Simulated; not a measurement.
**Run report: SnH5ClO, molecular dynamics (part 1 of 3)**

SnH5ClO, computed with RKS PBE/def2-SVPD.

It belongs to a series of runs on one base structure; here: dynamics from the highest image of the converged band. Figures and captions count atoms from 1; the log counts them from 0 in places.

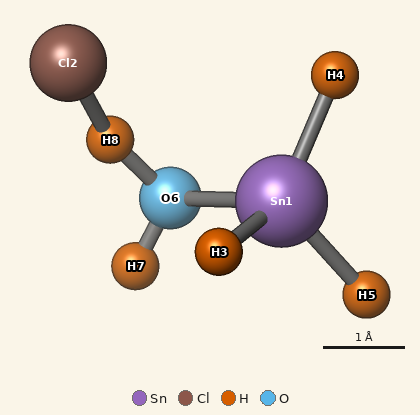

**Figure 1.** The starting structure (ball-and-stick view, seen at a tilt; atoms are numbered from 1 in the order of the input). Sticks mark near contacts. Bond lengths as drawn: Cl–H 1.60 Å, H–O 0.98 to 1.19 Å, H–Sn 1.71 to 1.73 Å and O–Sn 2.15 Å.

## Input file
```yaml
crystal:
  periodic: [false, false, false]
  atoms:
    - { symbol: Sn, position_ang: [-0.265769, 0.004696, -0.393159] }
    - { symbol: Cl, position_ang: [-0.382543, 0.898503, 2.643761] }
    - { symbol: H, position_ang: [1.100157, -0.794414, 0.258061] }
    - { symbol: H, position_ang: [-0.269886, 1.699698, -0.584429] }
    - { symbol: H, position_ang: [-0.889818, -0.826129, -1.778954] }
    - { symbol: O, position_ang: [-1.979988, -0.388114, 0.847744] }
    - { symbol: H, position_ang: [-2.17051, -1.331165, 1.013812] }
    - { symbol: H, position_ang: [-1.485844, 0.107226, 1.805063] }
basis:
  gaussian: { orbitals: def2-SVPD }
hamiltonian:
  xc: pbe
md:
  timestep: 0.5
  n_steps: 200
  ensemble: nve
  temperature: 300.0
  initial_velocities: maxwell_boltzmann
  seed: 5366
```

Hardware: 4 threads of Arm Neoverse V1, 24 GiB of memory available, shared host.

Launched with:
```bash
dft run input.yaml --threads 4 --pin off --max-ram 5120MiB --backend cpu --events-out ev --progress --plain --runs-dir out
```

## The program's output
```
Engine: dft, aarch64-unknown-linux-gnu
Functional definition: PBE
  parameter kappa = 0.804
  parameter beta = 0.06672455060314922
  exchange = pbe_x(kappa = kappa, mu = beta*pi^2/3)
  correlation = pbe_c(beta = beta)
1134 factors; their error is unknown
mean field evaluation 1: about -20463.8640 eV, gradient 5.6e1 eV
mean field evaluation 2: about -20427.2270 eV, gradient 1.4e2 eV
mean field evaluation 4: about -20469.4546 eV, gradient 1.0e1 eV
mean field evaluation 8: about -20469.7288 eV, gradient 1.6e-1 eV
mean field evaluation 16: about -20469.7289 eV, gradient 5.3e-5 eV
mean field -20469.72888878 eV, -752.2486617820 hartree, gradient 5.3e-5 eV, S^2 0.000000; 0 other end points of the search recorded, 0 dependent functions left out
the calculation of the forces begins
reference -20469.72893660 eV, -752.2486635395 hartree; 26, 26 occupied and 96, 96 virtual orbitals, 1134 factors
md step     0: t =     0.00 fs  T =   300.0 K  F+E_penalty+E_count = -20469.72888878 eV  E_kin = 0.232668 eV  conserved = -20469.49622078 eV  (26 SCF iters)
these checks for a lower state are left out or cut short: starts, cluster_reference, orbital_swaps, neighbouring_geometries, increment
1134 factors; their error is unknown
mean field -20469.72600411 eV, -752.2485557725 hartree, gradient 8.8e-6 eV, S^2 0.000000; 0 other end points of the search recorded, 0 dependent functions left out
the calculation of the forces begins
reference -20469.72605189 eV, -752.2485575283 hartree; 26, 26 occupied and 96, 96 virtual orbitals, 1134 factors
md step     1: t =     0.50 fs  T =   296.3 K  F+E_penalty+E_count = -20469.72600411 eV  E_kin = 0.229811 eV  conserved = -20469.49619326 eV  (30 SCF iters)
[... from here on the SCF iterations and repeated set-up lines of each step are left out, up to the last step ...]
md step     2: t =     1.00 fs  T =   285.9 K  F+E_penalty+E_count = -20469.71782528 eV  E_kin = 0.221721 eV  conserved = -20469.49610457 eV  (30 SCF iters)
md step     3: t =     1.50 fs  T =   270.5 K  F+E_penalty+E_count = -20469.70577823 eV  E_kin = 0.209799 eV  conserved = -20469.49597878 eV  (30 SCF iters)
md step     4: t =     2.00 fs  T =   252.8 K  F+E_penalty+E_count = -20469.69187276 eV  E_kin = 0.196027 eV  conserved = -20469.49584555 eV  (30 SCF iters)
md step     5: t =     2.50 fs  T =   235.3 K  F+E_penalty+E_count = -20469.67822649 eV  E_kin = 0.182493 eV  conserved = -20469.49573321 eV  (30 SCF iters)
md step     6: t =     3.00 fs  T =   220.4 K  F+E_penalty+E_count = -20469.66661751 eV  E_kin = 0.170955 eV  conserved = -20469.49566203 eV  (30 SCF iters)
md step     7: t =     3.50 fs  T =   209.6 K  F+E_penalty+E_count = -20469.65816669 eV  E_kin = 0.162526 eV  conserved = -20469.49564029 eV  (30 SCF iters)
md step     8: t =     4.00 fs  T =   203.2 K  F+E_penalty+E_count = -20469.65321708 eV  E_kin = 0.157555 eV  conserved = -20469.49566186 eV  (30 SCF iters)
md step     9: t =     4.50 fs  T =   200.8 K  F+E_penalty+E_count = -20469.65143732 eV  E_kin = 0.155728 eV  conserved = -20469.49570885 eV  (30 SCF iters)
md step    10: t =     5.00 fs  T =   201.6 K  F+E_penalty+E_count = -20469.65210322 eV  E_kin = 0.156343 eV  conserved = -20469.49576007 eV  (30 SCF iters)
md step    11: t =     5.50 fs  T =   204.5 K  F+E_penalty+E_count = -20469.65442528 eV  E_kin = 0.158625 eV  conserved = -20469.49580069 eV  (30 SCF iters)
md step    12: t =     6.00 fs  T =   208.8 K  F+E_penalty+E_count = -20469.65775539 eV  E_kin = 0.161922 eV  conserved = -20469.49583299 eV  (30 SCF iters)
md step    13: t =     6.50 fs  T =   213.6 K  F+E_penalty+E_count = -20469.66155097 eV  E_kin = 0.165679 eV  conserved = -20469.49587149 eV  (30 SCF iters)
md step    14: t =     7.00 fs  T =   218.2 K  F+E_penalty+E_count = -20469.66515675 eV  E_kin = 0.169227 eV  conserved = -20469.49592946 eV  (30 SCF iters)
md step    15: t =     7.50 fs  T =   221.3 K  F+E_penalty+E_count = -20469.66761503 eV  E_kin = 0.171612 eV  conserved = -20469.49600324 eV  (30 SCF iters)
md step    16: t =     8.00 fs  T =   221.3 K  F+E_penalty+E_count = -20469.66772867 eV  E_kin = 0.171659 eV  conserved = -20469.49606996 eV  (31 SCF iters)
md step    17: t =     8.50 fs  T =   217.0 K  F+E_penalty+E_count = -20469.66441379 eV  E_kin = 0.168314 eV  conserved = -20469.49610000 eV  (28 SCF iters)
md step    18: t =     9.00 fs  T =   207.7 K  F+E_penalty+E_count = -20469.65715651 eV  E_kin = 0.161082 eV  conserved = -20469.49607446 eV  (31 SCF iters)
md step    19: t =     9.50 fs  T =   193.8 K  F+E_penalty+E_count = -20469.64630998 eV  E_kin = 0.150315 eV  conserved = -20469.49599527 eV  (31 SCF iters)
md step    20: t =    10.00 fs  T =   176.9 K  F+E_penalty+E_count = -20469.63307616 eV  E_kin = 0.137194 eV  conserved = -20469.49588231 eV  (31 SCF iters)
md step    21: t =    10.50 fs  T =   159.2 K  F+E_penalty+E_count = -20469.61920018 eV  E_kin = 0.123436 eV  conserved = -20469.49576459 eV  (31 SCF iters)
md step    22: t =    11.00 fs  T =   142.9 K  F+E_penalty+E_count = -20469.60651935 eV  E_kin = 0.110850 eV  conserved = -20469.49566914 eV  (31 SCF iters)
md step    23: t =    11.50 fs  T =   130.1 K  F+E_penalty+E_count = -20469.59653401 eV  E_kin = 0.100920 eV  conserved = -20469.49561381 eV  (31 SCF iters)
md step    24: t =    12.00 fs  T =   121.9 K  F+E_penalty+E_count = -20469.59012006 eV  E_kin = 0.094516 eV  conserved = -20469.49560368 eV  (31 SCF iters)
md step    25: t =    12.50 fs  T =   118.4 K  F+E_penalty+E_count = -20469.58744394 eV  E_kin = 0.091813 eV  conserved = -20469.49563105 eV  (31 SCF iters)
md step    26: t =    13.00 fs  T =   119.1 K  F+E_penalty+E_count = -20469.58808522 eV  E_kin = 0.092407 eV  conserved = -20469.49567791 eV  (31 SCF iters)
md step    27: t =    13.50 fs  T =   123.3 K  F+E_penalty+E_count = -20469.59132157 eV  E_kin = 0.095600 eV  conserved = -20469.49572202 eV  (31 SCF iters)
md step    28: t =    14.00 fs  T =   129.9 K  F+E_penalty+E_count = -20469.59647487 eV  E_kin = 0.100728 eV  conserved = -20469.49574640 eV  (31 SCF iters)
md step    29: t =    14.50 fs  T =   138.5 K  F+E_penalty+E_count = -20469.60317028 eV  E_kin = 0.107421 eV  conserved = -20469.49574897 eV  (31 SCF iters)
md step    30: t =    15.00 fs  T =   149.1 K  F+E_penalty+E_count = -20469.61136158 eV  E_kin = 0.115616 eV  conserved = -20469.49574576 eV  (30 SCF iters)
md step    31: t =    15.50 fs  T =   161.6 K  F+E_penalty+E_count = -20469.62107567 eV  E_kin = 0.125310 eV  conserved = -20469.49576534 eV  (30 SCF iters)
md step    32: t =    16.00 fs  T =   175.6 K  F+E_penalty+E_count = -20469.63199185 eV  E_kin = 0.136164 eV  conserved = -20469.49582792 eV  (30 SCF iters)
md step    33: t =    16.50 fs  T =   189.8 K  F+E_penalty+E_count = -20469.64313641 eV  E_kin = 0.147206 eV  conserved = -20469.49593088 eV  (30 SCF iters)
md step    34: t =    17.00 fs  T =   202.3 K  F+E_penalty+E_count = -20469.65293162 eV  E_kin = 0.156886 eV  conserved = -20469.49604533 eV  (30 SCF iters)
md step    35: t =    17.50 fs  T =   210.8 K  F+E_penalty+E_count = -20469.65963775 eV  E_kin = 0.163507 eV  conserved = -20469.49613093 eV  (30 SCF iters)
md step    36: t =    18.00 fs  T =   213.8 K  F+E_penalty+E_count = -20469.66197176 eV  E_kin = 0.165816 eV  conserved = -20469.49615604 eV  (28 SCF iters)
md step    37: t =    18.50 fs  T =   210.8 K  F+E_penalty+E_count = -20469.65959647 eV  E_kin = 0.163486 eV  conserved = -20469.49611095 eV  (30 SCF iters)
md step    38: t =    19.00 fs  T =   202.8 K  F+E_penalty+E_count = -20469.65327518 eV  E_kin = 0.157266 eV  conserved = -20469.49600886 eV  (30 SCF iters)
md step    39: t =    19.50 fs  T =   191.8 K  F+E_penalty+E_count = -20469.64466868 eV  E_kin = 0.148791 eV  conserved = -20469.49587792 eV  (30 SCF iters)
md step    40: t =    20.00 fs  T =   180.7 K  F+E_penalty+E_count = -20469.63588922 eV  E_kin = 0.140137 eV  conserved = -20469.49575191 eV  (30 SCF iters)
md step    41: t =    20.50 fs  T =   171.9 K  F+E_penalty+E_count = -20469.62896720 eV  E_kin = 0.133307 eV  conserved = -20469.49566068 eV  (30 SCF iters)
md step    42: t =    21.00 fs  T =   167.3 K  F+E_penalty+E_count = -20469.62537981 eV  E_kin = 0.129757 eV  conserved = -20469.49562312 eV  (30 SCF iters)
md step    43: t =    21.50 fs  T =   167.8 K  F+E_penalty+E_count = -20469.62575624 eV  E_kin = 0.130114 eV  conserved = -20469.49564255 eV  (30 SCF iters)
md step    44: t =    22.00 fs  T =   172.9 K  F+E_penalty+E_count = -20469.62983264 eV  E_kin = 0.134127 eV  conserved = -20469.49570522 eV  (30 SCF iters)
md step    45: t =    22.50 fs  T =   181.7 K  F+E_penalty+E_count = -20469.63666946 eV  E_kin = 0.140884 eV  conserved = -20469.49578501 eV  (30 SCF iters)
md step    46: t =    23.00 fs  T =   192.4 K  F+E_penalty+E_count = -20469.64505487 eV  E_kin = 0.149200 eV  conserved = -20469.49585464 eV  (30 SCF iters)
md step    47: t =    23.50 fs  T =   203.8 K  F+E_penalty+E_count = -20469.65392582 eV  E_kin = 0.158029 eV  conserved = -20469.49589710 eV  (30 SCF iters)
md step    48: t =    24.00 fs  T =   214.9 K  F+E_penalty+E_count = -20469.66261328 eV  E_kin = 0.166697 eV  conserved = -20469.49591585 eV  (30 SCF iters)
md step    49: t =    24.50 fs  T =   225.5 K  F+E_penalty+E_count = -20469.67078533 eV  E_kin = 0.174855 eV  conserved = -20469.49593071 eV  (30 SCF iters)
md step    50: t =    25.00 fs  T =   234.9 K  F+E_penalty+E_count = -20469.67815337 eV  E_kin = 0.182192 eV  conserved = -20469.49596158 eV  (30 SCF iters)
md step    51: t =    25.50 fs  T =   242.6 K  F+E_penalty+E_count = -20469.68417998 eV  E_kin = 0.188168 eV  conserved = -20469.49601207 eV  (30 SCF iters)
md step    52: t =    26.00 fs  T =   247.5 K  F+E_penalty+E_count = -20469.68803411 eV  E_kin = 0.191969 eV  conserved = -20469.49606496 eV  (31 SCF iters)
md step    53: t =    26.50 fs  T =   248.5 K  F+E_penalty+E_count = -20469.68885813 eV  E_kin = 0.192765 eV  conserved = -20469.49609345 eV  (31 SCF iters)
md step    54: t =    27.00 fs  T =   245.1 K  F+E_penalty+E_count = -20469.68617847 eV  E_kin = 0.190100 eV  conserved = -20469.49607836 eV  (31 SCF iters)
md step    55: t =    27.50 fs  T =   237.5 K  F+E_penalty+E_count = -20469.68020515 eV  E_kin = 0.184187 eV  conserved = -20469.49601819 eV  (27 SCF iters)
md step    56: t =    28.00 fs  T =   226.8 K  F+E_penalty+E_count = -20469.67186185 eV  E_kin = 0.175934 eV  conserved = -20469.49592775 eV  (32 SCF iters)
md step    57: t =    28.50 fs  T =   215.0 K  F+E_penalty+E_count = -20469.66255744 eV  E_kin = 0.166727 eV  conserved = -20469.49583077 eV  (31 SCF iters)
md step    58: t =    29.00 fs  T =   203.8 K  F+E_penalty+E_count = -20469.65381699 eV  E_kin = 0.158067 eV  conserved = -20469.49574980 eV  (31 SCF iters)
md step    59: t =    29.50 fs  T =   195.0 K  F+E_penalty+E_count = -20469.64691800 eV  E_kin = 0.151217 eV  conserved = -20469.49570080 eV  (31 SCF iters)
md step    60: t =    30.00 fs  T =   189.5 K  F+E_penalty+E_count = -20469.64263484 eV  E_kin = 0.146946 eV  conserved = -20469.49568918 eV  (30 SCF iters)
md step    61: t =    30.50 fs  T =   187.5 K  F+E_penalty+E_count = -20469.64115189 eV  E_kin = 0.145443 eV  conserved = -20469.49570911 eV  (31 SCF iters)
md step    62: t =    31.00 fs  T =   188.8 K  F+E_penalty+E_count = -20469.64215976 eV  E_kin = 0.146415 eV  conserved = -20469.49574500 eV  (32 SCF iters)
md step    63: t =    31.50 fs  T =   192.5 K  F+E_penalty+E_count = -20469.64510390 eV  E_kin = 0.149327 eV  conserved = -20469.49577686 eV  (31 SCF iters)
md step    64: t =    32.00 fs  T =   198.2 K  F+E_penalty+E_count = -20469.64949771 eV  E_kin = 0.153709 eV  conserved = -20469.49578920 eV  (31 SCF iters)
md step    65: t =    32.50 fs  T =   205.5 K  F+E_penalty+E_count = -20469.65515874 eV  E_kin = 0.159378 eV  conserved = -20469.49578073 eV  (32 SCF iters)
md step    66: t =    33.00 fs  T =   214.6 K  F+E_penalty+E_count = -20469.66221957 eV  E_kin = 0.166451 eV  conserved = -20469.49576902 eV  (31 SCF iters)
md step    67: t =    33.50 fs  T =   225.7 K  F+E_penalty+E_count = -20469.67085329 eV  E_kin = 0.175070 eV  conserved = -20469.49578295 eV  (30 SCF iters)
md step    68: t =    34.00 fs  T =   238.5 K  F+E_penalty+E_count = -20469.68083424 eV  E_kin = 0.184990 eV  conserved = -20469.49584442 eV  (31 SCF iters)
md step    69: t =    34.50 fs  T =   251.8 K  F+E_penalty+E_count = -20469.69121172 eV  E_kin = 0.195261 eV  conserved = -20469.49595061 eV  (31 SCF iters)
md step    70: t =    35.00 fs  T =   263.4 K  F+E_penalty+E_count = -20469.70035893 eV  E_kin = 0.204288 eV  conserved = -20469.49607141 eV  (31 SCF iters)
md step    71: t =    35.50 fs  T =   271.1 K  F+E_penalty+E_count = -20469.70643619 eV  E_kin = 0.210272 eV  conserved = -20469.49616375 eV  (31 SCF iters)
md step    72: t =    36.00 fs  T =   273.2 K  F+E_penalty+E_count = -20469.70804669 eV  E_kin = 0.211852 eV  conserved = -20469.49619441 eV  (31 SCF iters)
md step    73: t =    36.50 fs  T =   269.0 K  F+E_penalty+E_count = -20469.70475414 eV  E_kin = 0.208601 eV  conserved = -20469.49615317 eV  (27 SCF iters)
md step    74: t =    37.00 fs  T =   259.4 K  F+E_penalty+E_count = -20469.69724747 eV  E_kin = 0.201194 eV  conserved = -20469.49605371 eV  (32 SCF iters)
md step    75: t =    37.50 fs  T =   246.5 K  F+E_penalty+E_count = -20469.68713212 eV  E_kin = 0.191207 eV  conserved = -20469.49592495 eV  (31 SCF iters)
md step    76: t =    38.00 fs  T =   233.0 K  F+E_penalty+E_count = -20469.67647556 eV  E_kin = 0.180676 eV  conserved = -20469.49580006 eV  (31 SCF iters)
md step    77: t =    38.50 fs  T =   221.2 K  F+E_penalty+E_count = -20469.66728117 eV  E_kin = 0.171574 eV  conserved = -20469.49570708 eV  (31 SCF iters)
md step    78: t =    39.00 fs  T =   213.2 K  F+E_penalty+E_count = -20469.66104353 eV  E_kin = 0.165381 eV  conserved = -20469.49566229 eV  (31 SCF iters)
md step    79: t =    39.50 fs  T =   209.9 K  F+E_penalty+E_count = -20469.65849331 eV  E_kin = 0.162826 eV  conserved = -20469.49566685 eV  (31 SCF iters)
md step    80: t =    40.00 fs  T =   211.3 K  F+E_penalty+E_count = -20469.65958591 eV  E_kin = 0.163879 eV  conserved = -20469.49570641 eV  (30 SCF iters)
md step    81: t =    40.50 fs  T =   216.6 K  F+E_penalty+E_count = -20469.66372622 eV  E_kin = 0.167969 eV  conserved = -20469.49575749 eV  (32 SCF iters)
md step    82: t =    41.00 fs  T =   224.8 K  F+E_penalty+E_count = -20469.67013398 eV  E_kin = 0.174336 eV  conserved = -20469.49579749 eV  (31 SCF iters)
md step    83: t =    41.50 fs  T =   235.1 K  F+E_penalty+E_count = -20469.67818182 eV  E_kin = 0.182363 eV  conserved = -20469.49581840 eV  (31 SCF iters)
md step    84: t =    42.00 fs  T =   247.2 K  F+E_penalty+E_count = -20469.68751182 eV  E_kin = 0.191680 eV  conserved = -20469.49583200 eV  (31 SCF iters)
md step    85: t =    42.50 fs  T =   260.4 K  F+E_penalty+E_count = -20469.69784861 eV  E_kin = 0.201986 eV  conserved = -20469.49586306 eV  (31 SCF iters)
md step    86: t =    43.00 fs  T =   274.3 K  F+E_penalty+E_count = -20469.70863132 eV  E_kin = 0.212703 eV  conserved = -20469.49592842 eV  (30 SCF iters)
md step    87: t =    43.50 fs  T =   287.2 K  F+E_penalty+E_count = -20469.71876890 eV  E_kin = 0.222749 eV  conserved = -20469.49602019 eV  (32 SCF iters)
md step    88: t =    44.00 fs  T =   297.4 K  F+E_penalty+E_count = -20469.72677305 eV  E_kin = 0.230668 eV  conserved = -20469.49610545 eV  (31 SCF iters)
md step    89: t =    44.50 fs  T =   303.2 K  F+E_penalty+E_count = -20469.73126198 eV  E_kin = 0.235116 eV  conserved = -20469.49614602 eV  (32 SCF iters)
```

The PBE/def2-SVPD dynamics run behind this (8 atoms in its input) took 3.8 min (wall time) on 4 threads of Arm Neoverse V1. The machine was shared, so the time is rough. The program was a development build.
